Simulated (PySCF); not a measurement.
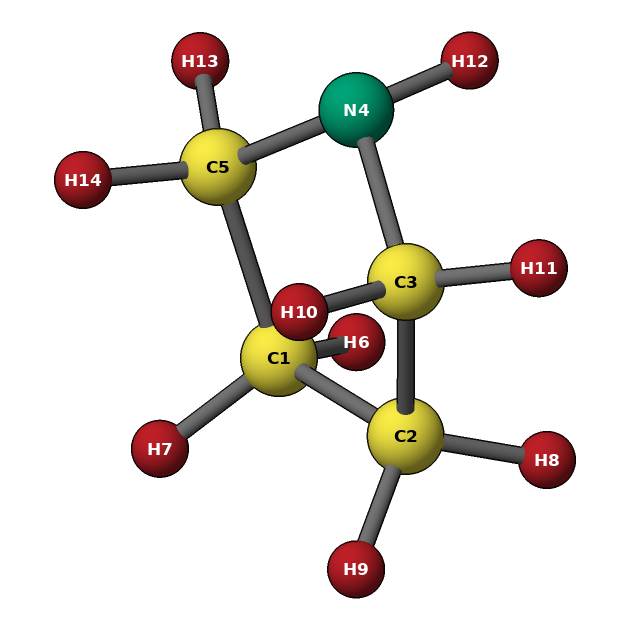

The questions are on Mulliken charges. The computed structure is the end point of a PBE0-D3(BJ)/def2-SVP optimisation. No frequency run is at hand to confirm it as a minimum. Properties computed with PBE0/pcSseg-1 in chloroform (IEF-PCM) (PySCF 2.14.0).

Which atom carries the highest charge (most positive or least negative)?

Answer. H12 (0.18 e).

And the lowest?

Answer. N4 (−0.49 e).

Give the Mulliken charges atom by atom.

```
atom  value (e)
  C1      −0.26
  C2      −0.26
  C3      −0.07
  N4      −0.49
  C5      −0.07
  H6       0.12
  H7       0.12
  H8       0.12
  H9       0.12
 H10       0.12
 H11       0.13
 H12       0.18
 H13       0.13
 H14       0.12
```

Mulliken values depend strongly on the basis set and can even reverse the polarity of a bond.

The PBE0/pcSseg-1 NMR shielding run behind this (14 atoms in its input) took 34 s of wall time on one thread (processor not recorded).
